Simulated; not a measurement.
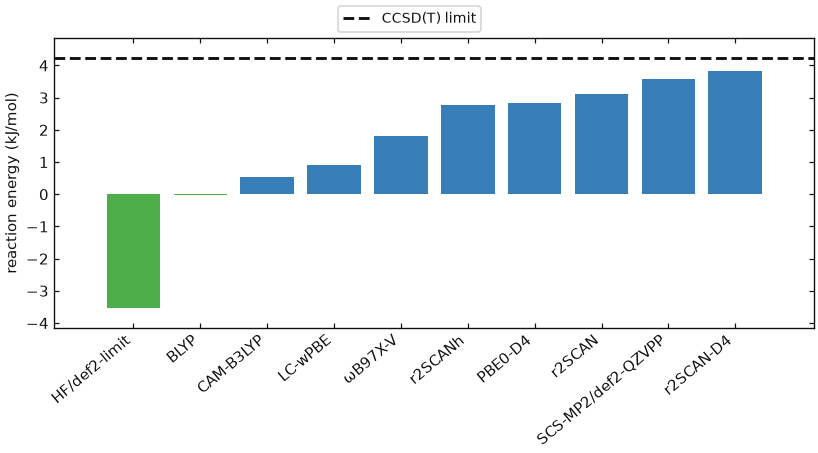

Electronic reaction energy of C₂H₆GeOS (C[O][Ge][S]C) [singlet] + H₂S (S) → CH₄GeOS (C[O][Ge][SH]) [singlet] + CH₄S (CS) (SMILES in brackets) at several levels (functionals in def2-TZVPP unless a basis is named), isolated molecules at PBE0-D4 triple-zeta geometries, minima by their frequencies, no zero-point or thermal terms. The line is frozen-core CCSD(T) at the basis limit (MP2 extrapolated from triple and quadruple zeta, plus CCSD(T) less MP2 in a smaller set). No dispersion term is added to BLYP, CAM-B3LYP, LC-wPBE, r2SCANh and r2SCAN. The distance of SCS-MP2/def2-QZVPP to the limit includes basis error.

**Which level comes closest to the line (CCSD(T) limit), and which misses most?**

Closest r2SCAN-D4 (3.8 kJ/mol), against 4.2 kJ/mol; farthest HF/def2-limit (−3.5 kJ/mol).

**What range do the values span, the line included?**

From −3.5 kJ/mol (HF/def2-limit) to 4.2 kJ/mol (CCSD(T) limit).

Known limits of this run: no scalar relativity up to krypton; outer-core shells are correlated without core-valence functions, which makes the correlated values less sure; one conformer of each flexible molecule.
